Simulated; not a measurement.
# Run report: RbPbH3, single-point calculation

RbPbH3 (Pm-3m, 5 atoms in the cell), computed with DFT PBE, scalar-relativistic, plane waves, PAW, no spin polarisation.

Figures and captions count atoms from 1; the log counts them from 0 in places.

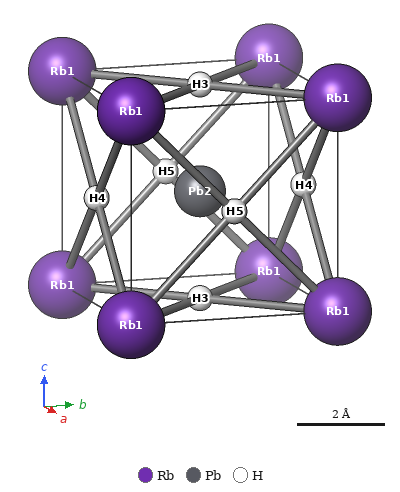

Figure 1. The structure as given in the input (ball-and-stick view of the cell of the calculation, seen slightly off an axis; atoms are numbered from 1 in the order of the input).

**Summary**

```csv
quantity,value
outcome,converged
space group (tolerance 0.01 Å),Pm-3m (221)
electrons treated,26
free energy,−15220.3210 eV
Fermi energy,3.367 eV
gap on the k-point mesh,1.14 eV
pressure,−3.29 GPa
largest force (length of the vector),under 0.001 eV/Å
hardware,"1 thread of an Arm (aarch64) CPU, shared host"
wall time,3.2 s
peak memory,0.35 GiB
```

Spin–orbit coupling is left out, which matters for Pb.

**Input**
```yaml
crystal:
  lattice:
    - [5.029471127, 0.0, 0.0]
    - [0.0, 5.029471127, 0.0]
    - [0.0, 0.0, 5.029471127]
  atoms:
    - { symbol: Rb, position: [0.0, 0.0, 0.0] }
    - { symbol: Pb, position: [0.5, 0.5, 0.5] }
    - { symbol: H, position: [0.5, 0.5, 0.0] }
    - { symbol: H, position: [0.5, 0.0, 0.5] }
    - { symbol: H, position: [0.0, 0.5, 0.5] }
basis:
  ecutwfc: 420
kpoints:
  mp_grid: { grid: [4, 4, 4] }
hamiltonian:
  xc: pbe
scf:
  occupations: { method: gaussian, width: 0.05 }
output:
  forces: true
  stress: true
  eigenvalues: true
```

Launched with:
```bash
dft run input.yaml --threads 1 --pin off --max-ram 1228MiB --backend cpu --events-out ev --progress --plain --runs-dir out
```

**Output**
```
Engine: dft, aarch64-unknown-linux-gnu
Pseudopotentials: kind: paw
Pseudopotential: Rb, paw, valence charge 9, recommended cutoff 420 eV (normal), Rb.paw
Pseudopotential: Pb, paw, valence charge 14, recommended cutoff 420 eV (normal), Pb.paw
Pseudopotential: H, paw, valence charge 1, recommended cutoff 420 eV (normal), H.paw
Functional definition: PBE
  parameter kappa = 0.804
  parameter beta = 0.06672455060314922
  exchange = pbe_x(kappa = kappa, mu = beta*pi^2/3)
  correlation = pbe_c(beta = beta)
Crystal: 5 atoms, lattice volume = 127.223 Å³
Basis set: ecut = 420 eV, 2517 PW (Γ), exchange–correlation on 72×72×72 points (8 copies of the dense FFT grid, shifted against one another)
Bands: 18, of which v1, the nominal top of the filled ones, is band 13 counted from 1 (12 counted from 0)
Symmetry: 48 space group operations
Space group: Pm-3m (ITA 221), of the structure as read, at distance tolerance 5.0e-5 Å
k-points: 10 of 64
Non-local potential: Rb, projectors of the file, l = 0: 3, l = 1: 2, l = 2: 2
Non-local potential: Pb, projectors of the file, l = 0: 2, l = 1: 2, l = 2: 2, l = 3: 2
Non-local potential: H, projectors of the file, l = 0: 2, l = 1: 1
PAW form: soft (Blöchl's): semilocal exchange-correlation on the pseudo side does not see the compensation charge
PAW one-centre angular grid: Rb, 110 points (default); XC on 64 Gauss nodes
PAW one-centre angular grid: Pb, 590 points (default); XC on 64 Gauss nodes
PAW one-centre angular grid: H, 110 points (default); XC on 64 Gauss nodes
Initial density: superposition of atomic densities (neutral atoms: chi_scale 0, normalization atom), corrected by the library's trained network
Initial wavefunctions: pseudopotential atomic-orbital guess
Functional: x = pbe(κ = 0.804, μ = 0.2195149727645171), c = pbe(β = 0.06672455060314922)
SCF iter   1: F=—  HF=-15220.328708 eV  |F-HF|=—  |Δ(HF+E_count)|=         —  Δρ=4.89e-3  dr2=3.56e-2  ethr=1.77e-3  ⟨swp⟩=6.2  Hψ=977  notcnv=0
preconditioner: auto → Resta (q_TF=auto, 2.094 Å⁻¹)  ε∞=2.2  [insulator: Δε(μ)=1.216 eV  Ē_g=14.595 eV  σ=0.050 eV  W_gap=1.00  n_scr=18 (ndim 8)  ℏωp=16.1 eV  f_vac=0.041  D(μ)=0.00/eV (n_scr^D=0)  ε∞_Penn≈2.2]
SCF iter   2: F=—  HF=-15220.320249 eV  |F-HF|=—  |Δ(HF+E_count)|=   8.46e-3  Δρ=1.78e-3  dr2=5.13e-3  ethr=1.37e-4  ⟨swp⟩=2.0  Hψ=292  notcnv=0  defer=9
SCF iter   3: F=—  HF=-15220.320637 eV  |F-HF|=—  |Δ(HF+E_count)|=   3.88e-4  Δρ=3.97e-4  dr2=2.26e-4  ethr=1.97e-5  ⟨swp⟩=2.0  Hψ=242  notcnv=0  defer=9
SCF iter   4: F=—  HF=-15220.320953 eV  |F-HF|=—  |Δ(HF+E_count)|=   3.16e-4  Δρ=1.10e-4  dr2=1.92e-5  ethr=8.69e-7  ⟨swp⟩=2.9  Hψ=289  notcnv=0  defer=9
SCF iter   5: F=—  HF=-15220.320966 eV  |F-HF|=—  |Δ(HF+E_count)|=   1.27e-5  Δρ=2.64e-5  dr2=1.07e-6  ethr=7.40e-8  ⟨swp⟩=2.0  Hψ=290  notcnv=0  defer=9
SCF iter   6: F=-15220.320969 eV  HF=-15220.320969 eV  |F-HF|=3.29e-9  |Δ(HF+E_count)|=   2.70e-6  Δρ=9.30e-6  dr2=9.55e-8  ethr=3.85e-10  ⟨swp⟩=10.9  Hψ=1029  notcnv=0
SCF 1 converged in 6 iterations: F = -15220.320969 eV  dr2 = 9.55e-8
  greatest PAW one-centre occupation: 0.981 electrons in one spin orbital (limit 2), on the Pb atom at site 1 (counted from 0), in its partial waves of l = 2
```

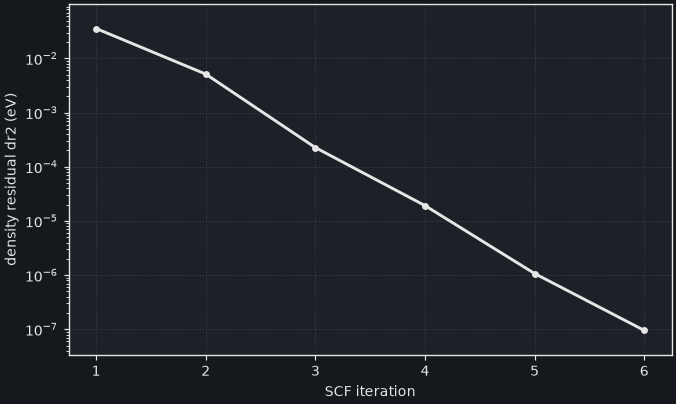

Figure 2. Convergence of the self-consistent field: density residual dr2 against the SCF iteration. The residual falls at every step.

```
SCF converged after 6 iterations
Free energy (F): -15220.320969 eV
Harris-Foulkes:  -15220.320969 eV  (|F-HF|=3.29e-9)
Internal energy: -15220.320969 eV  (E = F + TS)
E sigma→0 (E₀):  -15220.320969 eV
Fermi energy:    3.366705 eV
--- Per-component energies (eV) ---
  E_band       = -244.437710
  E_kinetic    = 513.010478
  E_local      = -2132.632654  (includes V_loc(G=0)·N_el)
  E_nonlocal   = 526.224873
  E_hartree    = 759.161436
  E_xc         = -375.564483
  E_vxc        = -300.198212  (∫ρ·V_xc dr)
  E_paw        = -13022.387066  (= ΣΔE_a)
  E_vpaw       = -369.153599  (= ΣTr[D̂ρ^β])
  E_aug_tail   = -0.003082  (compensation charges beyond the density's cutoff)
  E_ewald      = -1488.130470
  E_smearing   = -0.000000  (= −TS)
  E_closure    = 0.000000  (closes the sum)
  Σ components = -15220.320969   (vs F -15220.320969, Δ=0.00e0)
--- Forces (eV/Å), atoms counted from 1 ---
  atom   1  Rb    -0.00000000     0.00000000    -0.00000000
  atom   2  Pb     0.00000000     0.00000000     0.00000000
  atom   3  H      0.00000000     0.00000000     0.00000000
  atom   4  H     -0.00000000    -0.00000000     0.00000000
  atom   5  H      0.00000000     0.00000000     0.00000000
  max |Σ_I F_I| component: 4.24e-30 eV/Å
--- Stress (GPa, compression-positive) ---
       -3.293711      -0.000000       0.000000
        0.000000      -3.293711       0.000000
        0.000000       0.000000      -3.293711
  P = ⅓ Tr σ = -3.2937 GPa (-32.937 kbar)
--- Band table (eV; the first three rows and the last of 10) ---
  k-point 0: bands = ["-24.5658", "-13.8153", "-13.8153", "-13.8153", "-13.8115", "-13.8115", "-8.6162", "-8.6162", "-8.6162", "-5.6012", "1.7027", "1.7027", "2.7402", "3.9380", "3.9380", "3.9380", "8.3326", "8.3400"]
  k-point 1: bands = ["-24.5651", "-13.8162", "-13.8162", "-13.8152", "-13.8114", "-13.8042", "-8.6528", "-8.6130", "-8.6130", "-5.4342", "0.4005", "1.7785", "2.5823", "3.9829", "3.9829", "6.1949", "7.5895", "7.7424"]
  k-point 2: bands = ["-24.5644", "-13.8171", "-13.8171", "-13.8151", "-13.8113", "-13.7969", "-8.6882", "-8.6098", "-8.6098", "-5.2421", "-0.4832", "1.8603", "2.7954", "4.0269", "4.0269", "6.5461", "7.0523", "9.1002"]
  k-point 9: bands = ["-24.5618", "-13.8189", "-13.8189", "-13.8189", "-13.7891", "-13.7891", "-8.6533", "-8.6533", "-8.6533", "-4.6492", "-0.1858", "-0.1858", "-0.1858", "6.7370", "6.7370", "6.7370", "8.6518", "8.7411"]
```

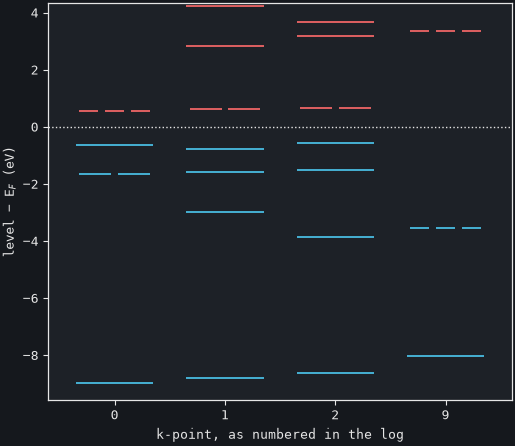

Figure 3. Kohn–Sham levels near the Fermi level (dotted) at the few k-points that the log prints; levels within 0.02 eV of each other stand side by side. Among these points the highest filled and lowest empty levels are 1.14 eV apart, which is the gap on the mesh.
